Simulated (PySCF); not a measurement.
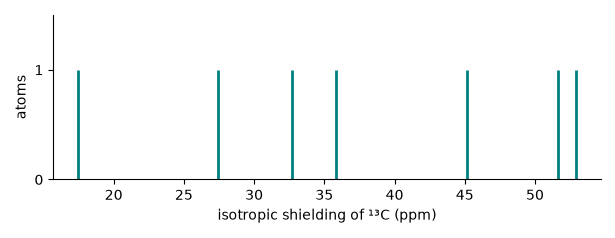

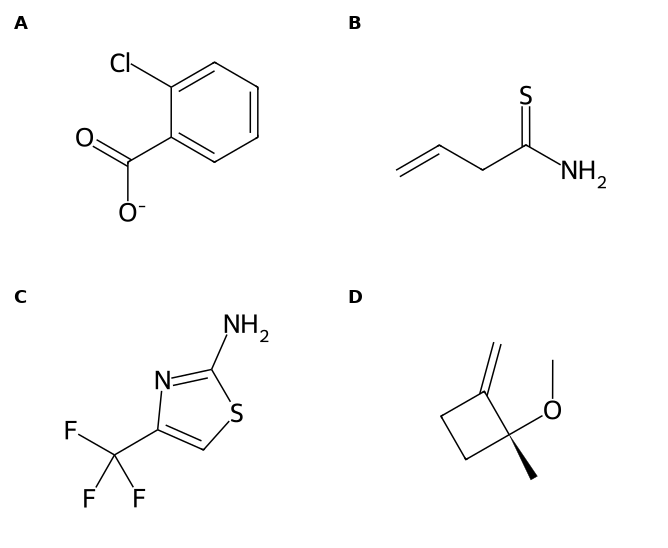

The sticks are computed shieldings of one of the molecules, for one fixed geometry (PBE0-D3(BJ)/def2-SVP) with near-equal lines merged to their mean. Low shielding means a high chemical shift. Method: GIAO CAM-B3LYP/pcSseg-1 NMR shielding, non-relativistic, gas phase (PySCF 2.14.0).

Which molecule gives this pattern?

Answer. A, `O=C([O-])c1ccccc1Cl`. Its 7 C atoms give lines at 17.5, 27.4, 32.7, 35.8, 45.1, 51.6, 52.9 ppm.

Run times: 4 timed runs behind this (CAM-B3LYP/pcSseg-1 NMR shielding; inputs of 13 to 20 atoms) took 19 to 47 s of wall time each, on one thread (processor not recorded).
